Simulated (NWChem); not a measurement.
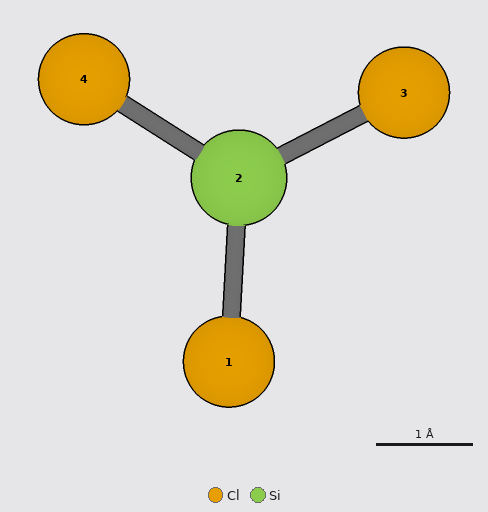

**Figure 1.** The input geometry (ball-and-stick view, seen on its broad side; atoms are numbered from 1 in the order of the input). Bond lengths as drawn: Cl–Si 1.95 Å.

## SiCl3 (charge +1): single-point calculation

System: SiCl3, charge +1.
Method: B97-D/6-311+G**, RKS, dispersion own D2 (NWChem 7.3.0).

Input file
```
start cl3si
memory total 2200 mb
charge 1
geometry units bohr noautosym nocenter noautoz
  Cl -2.94041385 -1.17597657  1.87252962
  Si  0.00000000 -0.00018897 -0.00018897
  Cl  3.34859469 -1.26536061  0.84943189
  Cl -0.40818084  2.44152615 -2.72177254
  bqSi     6.000901     1.168701    -9.673036
  bqH      8.820731     1.589222    -9.247639
  bqH      5.365802     2.538318    -7.217355
end
basis spherical bse
  Cl library 6-311+G**
  Si library 6-311+G**
  bqSi library Si 6-311+G**
  bqH library H 6-311+G**
end
dft
  xc becke97-d
  grid fine
  convergence energy 1e-08
  maxiter 100
  mulliken
  noprint "final vectors analysis"
end
task dft energy
```

Hardware: 1 thread of Intel Xeon (Sapphire Rapids), 16 GiB of memory available, shared host.

Run as:
```bash
nwchem cl3si.nw > cl3si.out
```

Log
```
Northwest Computational Chemistry Package (NWChem) 7.3.0
             --------------------------------------------------------

           Job information
           ---------------

    nwchem branch   = 7.3.0
    use scalapack   = T
    input           = cl3si.nw
    prefix          = cl3si.
    data base       = ./cl3si.db
    status          = startup
    nproc           =        1

           Memory information
           ------------------

    heap     =     72089594 doubles =      550.0 Mbytes
    stack    =     72089599 doubles =      550.0 Mbytes
    global   =    144179200 doubles =     1100.0 Mbytes (distinct from heap & stack)
    total    =    288358393 doubles =     2200.0 Mbytes
    verify   = yes
    hardfail = no

           Directory information
           ---------------------

  0 permanent = .
  0 scratch   = .

                                NWChem Input Module
                                -------------------

                             Geometry "geometry" -> ""
                             -------------------------

 Output coordinates in a.u. (scale by  1.000000000 to convert to a.u.)

  No.       Tag          Charge          X              Y              Z
 ---- ---------------- ---------- -------------- -------------- --------------
    1 Cl                  17.0000    -2.94041385    -1.17597657     1.87252962
    2 Si                  14.0000     0.00000000    -0.00018897    -0.00018897
    3 Cl                  17.0000     3.34859469    -1.26536061     0.84943189
    4 Cl                  17.0000    -0.40818084     2.44152615    -2.72177254
    5 bqSi                 0.0000     6.00090100     1.16870100    -9.67303600
    6 bqH                  0.0000     8.82073100     1.58922200    -9.24763900
    7 bqH                  0.0000     5.36580200     2.53831800    -7.21735500

      Atomic Mass
      -----------

      Cl                34.968850
      Si                27.976930

 Effective nuclear repulsion energy (a.u.)     330.1271511375

            Nuclear Dipole moment (a.u.)
            ----------------------------
        X                 Y               Z
 ---------------- ---------------- ----------------
     0.0000000000     0.0005669100     0.0005669100

            XYZ format geometry
            -------------------
     7
 geometry
 Cl                   -1.55600011    -0.62230005     0.99090007
 Si                    0.00000000    -0.00010000    -0.00010000
 Cl                    1.77200013    -0.66960005     0.44950003
 Cl                   -0.21600001     1.29200009    -1.44030011
 bqSi                  3.17554028     0.61844998    -5.11875058
 bqH                   4.66773016     0.84098013    -4.89364017
 bqH                   2.83946034     1.34322014    -3.81926006

 ==============================================================================
                                internuclear distances
 ------------------------------------------------------------------------------
       center one      |      center two      | atomic units |       a.u.
 ------------------------------------------------------------------------------
    2 Si               |   1 Cl               |     3.67907  |     3.67907
    3 Cl               |   2 Si               |     3.67908  |     3.67908
    4 Cl               |   2 Si               |     3.67908  |     3.67908
    6 bqH              |   5 bqSi             |     2.88258  |     2.88258
    7 bqH              |   5 bqSi             |     2.88263  |     2.88263
    7 bqH              |   6 bqH              |     4.11818  |     4.11818
 ------------------------------------------------------------------------------
                         number of included internuclear distances:          6
 ==============================================================================

 ==============================================================================
                                 internuclear angles
 ------------------------------------------------------------------------------
        center 1       |       center 2       |       center 3       |  degrees
 ------------------------------------------------------------------------------
    1 Cl               |   2 Si               |   3 Cl               |   120.00
    1 Cl               |   2 Si               |   4 Cl               |   120.00
    3 Cl               |   2 Si               |   4 Cl               |   120.00
    6 bqH              |   5 bqSi             |   7 bqH              |    91.17
    6 bqH              |   5 bqSi             |   7 bqH              |    91.17
    7 bqH              |   5 bqSi             |   6 bqH              |    91.17
 ------------------------------------------------------------------------------
                            number of included internuclear angles:          6
 ==============================================================================

                      Basis "ao basis" -> "" (spherical)
                      -----
  [basis functions not shown]

 Summary of "ao basis" -> "" (spherical)
 ------------------------------------------------------------------------------
       Tag                 Description            Shells   Functions and Types
 ---------------- ------------------------------  ------  ---------------------
 Cl                        6-311+G**                14       30   7s6p1d
 Si                        6-311+G**                14       30   7s6p1d
 bqSi                      6-311+G**                14       30   7s6p1d
 bqH                       6-311+G**                 4        6   3s1p

                                 NWChem DFT Module
                                 -----------------

 Summary of "ao basis" -> "ao basis" (spherical)
 ------------------------------------------------------------------------------
       Tag                 Description            Shells   Functions and Types
 ---------------- ------------------------------  ------  ---------------------
 Cl                        6-311+G**                14       30   7s6p1d
 Si                        6-311+G**                14       30   7s6p1d
 bqSi                      6-311+G**                14       30   7s6p1d
 bqH                       6-311+G**                 4        6   3s1p

  Caching 1-el integrals
  itol2e modified to match energy
  convergence criterion.
  tol_rho modified to match energy
  convergence criterion.

            General Information
            -------------------
          SCF calculation type: DFT
          Wavefunction type:  closed shell.
          No. of atoms     :     7
          No. of electrons :    64
           Alpha electrons :    32
            Beta electrons :    32
          Charge           :     1
          Spin multiplicity:     1
          Use of symmetry is: off; symmetry adaption is: off
          Maximum number of iterations: 100
          AO basis - number of functions:   162
                     number of shells:    78
          Convergence on energy requested:  1.00D-08
          Convergence on density requested:  1.00D-05
          Convergence on gradient requested:  5.00D-04

              XC Information
              --------------
                   Becke 97-D Method XC Functional
                  Becke 1997-D Exchange Functional  1.000
                Becke 1997-D Correlation Potential  1.000

             Grid Information
             ----------------
          Grid used for XC integration:  fine
          Radial quadrature: Mura-Knowles
          Angular quadrature: Lebedev.
          Tag              B.-S. Rad. Rad. Pts. Rad. Cut. Ang. Pts.
          ---              ---------- --------- --------- ---------
          Cl                  1.00      123          21.0       770
          Si                  1.10      123          19.0       770
          bqSi                1.10      123          20.0       770
          bqH                 0.35       60          21.0       590
          Grid pruning is: on
          Number of quadrature shells:   735
          Spatial weights used:  Erf1

          Convergence Information
          -----------------------
          Convergence aids based upon iterative change in
          total energy or number of iterations.
          Levelshifting, if invoked, occurs when the
          HOMO/LUMO gap drops below (HL_TOL):  1.00D-02
          DIIS, if invoked, will attempt to extrapolate
          using up to (NFOCK): 10 stored Fock matrices.

                    Damping( 0%)  Levelshifting(0.5)       DIIS
                  --------------- ------------------- ---------------
          dE  on:    start            ASAP                start
          dE off:    2 iters        100 iters           100 iters

      Screening Tolerance Information
      -------------------------------
          Density screening/tol_rho:  1.00D-11
          AO Gaussian exp screening on grid/accAOfunc:  18
          CD Gaussian exp screening on grid/accCDfunc:  20
          XC Gaussian exp screening on grid/accXCfunc:  20
          Schwarz screening/accCoul:  1.00D-09

      Dispersion Parameters
      ---------------------

          s6 scale factor :        1.250000000000
              vdW contrib :       -0.003189783946

      Superposition of Atomic Density Guess
      -------------------------------------

 Sum of atomic energies:       -1667.27089737

 Renormalizing density from      65.00 to     64

      Non-variational initial energy
      ------------------------------

 Total energy =   -1652.339649
 1-e energy   =   -2918.235657
 2-e energy   =     935.768858
 HOMO         =      -0.728746
 LUMO         =      -0.327325

   Time after variat. SCF:      0.9

     ---------------------------------------------
      Total Density - Mulliken Population Analysis
     ---------------------------------------------

    Atom       Charge   Shell Charges
 -----------   ------   -------------------------------------------------------
    1 Cl  17    17.02   0.78  1.19  0.93  1.06  1.07  0.95  7.46 -1.52  1.13  3.15  1.09 -0.13 -0.16  0.02
    2 Si  14    12.96   0.79  1.18  0.99  1.01  0.78  0.23  1.98  3.93  0.41  0.93  0.11  0.09  0.30  0.23
    3 Cl  17    17.01   0.78  1.19  0.93  1.06  1.07  0.95  7.46 -1.52  1.13  3.15  1.10 -0.13 -0.16  0.02
    4 Cl  17    17.01   0.78  1.19  0.93  1.06  1.07  0.95  7.46 -1.52  1.13  3.15  1.10 -0.14 -0.17  0.02
    5 X    0     0.00   0.00 -0.00  0.00 -0.00  0.00 -0.00 -0.00 -0.00 -0.00  0.00 -0.00  0.00  0.00  0.00
    6 X    0    -0.00  -0.00 -0.00 -0.00 -0.00
    7 X    0     0.00  -0.00  0.00  0.00  0.00
   Time prior to 1st pass:      0.9

 Grid_pts file          = ./cl3si.gridpts.0
 Record size in doubles =  12289        No. of grid_pts per rec  =   3070
 Max. records in memory =    204        Max. recs in file   = *********

           Memory utilization after 1st SCF pass:
           Heap Space remaining (MW):       36.02            36021074
          Stack Space remaining (MW):       72.09            72088532

   convergence    iter        energy       DeltaE   RMS-Dens  Diis-err    time
 ---------------- ----- ----------------- --------- --------- ---------  ------
 d= 0,ls=0.0,diis     1  -1669.8692015953 -2.00D+03  1.54D-02  4.76D+00     4.6
 d= 0,ls=0.0,diis     2  -1669.6474623368  2.22D-01  1.75D-02  2.74D+00     8.1
 d= 0,ls=0.0,diis     3  -1669.8096362938 -1.62D-01  7.82D-03  1.30D+00    11.6
 d= 0,ls=0.0,diis     4  -1669.9962241537 -1.87D-01  5.86D-04  6.29D-03    15.0
 d= 0,ls=0.0,diis     5  -1669.9967348038 -5.11D-04  1.59D-04  1.08D-03    18.5
  Resetting Diis
 d= 0,ls=0.0,diis     6  -1669.9968426966 -1.08D-04  6.44D-05  9.06D-05    22.3
 d= 0,ls=0.0,diis     7  -1669.9968568799 -1.42D-05  7.73D-06  1.76D-07    26.1
 d= 0,ls=0.0,diis     8  -1669.9968568293  5.05D-08  5.22D-06  5.08D-07    29.9
 d= 0,ls=0.0,diis     9  -1669.9968568999 -7.06D-08  3.35D-07  4.93D-09    33.7
 d= 0,ls=0.0,diis    10  -1669.9968569005 -5.82D-10  7.83D-08  7.88D-11    37.5

         Total DFT energy =    -1669.996856900466
      One electron energy =    -2950.756369650265
           Coulomb energy =     1056.240312365030
    Exchange-Corr. energy =     -105.604760968773
 Nuclear repulsion energy =      330.127151137489

    Dispersion correction =       -0.003189783946

 Numeric. integr. density =       64.000000060328

     Total iterative time =     36.6s

     ---------------------------------------------
      Total Density - Mulliken Population Analysis
     ---------------------------------------------

    Atom       Charge   Shell Charges
 -----------   ------   -------------------------------------------------------
    1 Cl  17    16.70   0.78  1.19  0.90  1.09  1.05  1.01  7.42 -1.52  1.09  2.95  1.08 -0.18 -0.19  0.03
    2 Si  14    13.92   0.79  1.18  0.95  1.03  0.92  0.24  1.98  3.89  0.61  1.32  0.13  0.15  0.40  0.33
    3 Cl  17    16.70   0.78  1.19  0.90  1.09  1.05  1.01  7.42 -1.52  1.09  2.95  1.08 -0.18 -0.19  0.03
    4 Cl  17    16.68   0.78  1.19  0.90  1.09  1.05  1.01  7.42 -1.52  1.09  2.95  1.09 -0.19 -0.20  0.03
    5 X    0     0.00   0.00 -0.00  0.00 -0.00  0.00 -0.00 -0.00 -0.00 -0.00  0.00 -0.00  0.00  0.00 -0.00
    6 X    0    -0.00  -0.00  0.00 -0.00 -0.00
    7 X    0     0.00  -0.00  0.00  0.00  0.00

     -------------------------------------------
      Total Density - Lowdin Population Analysis
     -------------------------------------------

    Atom       Charge   Shell Charges
 -----------   ------   -------------------------------------------------------
    1 Cl  17    16.83   0.90  1.09  0.94  1.04  0.89  0.79  4.49  0.93  1.70  2.63  1.12  0.10  0.17  0.03
    2 Si  14    13.52   0.90  1.08  0.94  1.01  0.56  0.26  2.17  3.52  0.82  1.14  0.45  0.07  0.14  0.45
    3 Cl  17    16.83   0.90  1.09  0.94  1.04  0.89  0.79  4.49  0.93  1.70  2.63  1.12  0.10  0.18  0.03
    4 Cl  17    16.83   0.90  1.09  0.94  1.04  0.89  0.79  4.49  0.93  1.70  2.63  1.12  0.10  0.18  0.03
    5 X    0     0.00   0.00  0.00  0.00  0.00  0.00  0.00  0.00  0.00  0.00  0.00  0.00  0.00  0.00  0.00
    6 X    0     0.00   0.00  0.00  0.00  0.00
    7 X    0     0.00   0.00  0.00  0.00  0.00

 center of mass
 --------------
 x =   0.00000000 y =   0.00000994 z =   0.00000994

 moments of inertia (a.u.)
 ------------------
         719.695854408287          62.101398244558          54.223870656253
          62.101398244558        1107.172507424363         346.966784073067
          54.223870656253         346.966784073067        1013.076956276694

     Multipole analysis of the density
     ---------------------------------

     L   x y z        total         alpha         beta         nuclear
     -   - - -        -----         -----         ----         -------
     0   0 0 0      1.000000    -32.000000    -32.000000     65.000000

     1   1 0 0     -0.001716     -0.000858     -0.000858      0.000000
     1   0 1 0      0.001288      0.000360      0.000360      0.000567
     1   0 0 1      0.002003      0.000718      0.000718      0.000567

     2   2 0 0    -29.096580   -184.767008   -184.767008    340.437437
     2   1 1 0     -0.317212     14.936597     14.936597    -30.190406
     2   1 0 1     -0.256570     13.052100     13.052100    -26.360770
     2   0 2 0    -31.005624    -91.536233    -91.536233    152.066842
     2   0 1 1     -1.719193     83.478827     83.478827   -168.676846
     2   0 0 2    -30.556133   -114.183620   -114.183620    197.811108

 Task  times  cpu:       37.5s     wall:       37.5s
 Total times  cpu:       37.5s     wall:       37.5s
```

Summary

| quantity | value |
| --- | --- |
| outcome | converged |
| total energy | −1669.996857 hartree |
| dispersion energy | −0.003190 hartree |
| basis functions | 162 |
| wall time | 38 s |
| peak memory | 0.12 GiB |
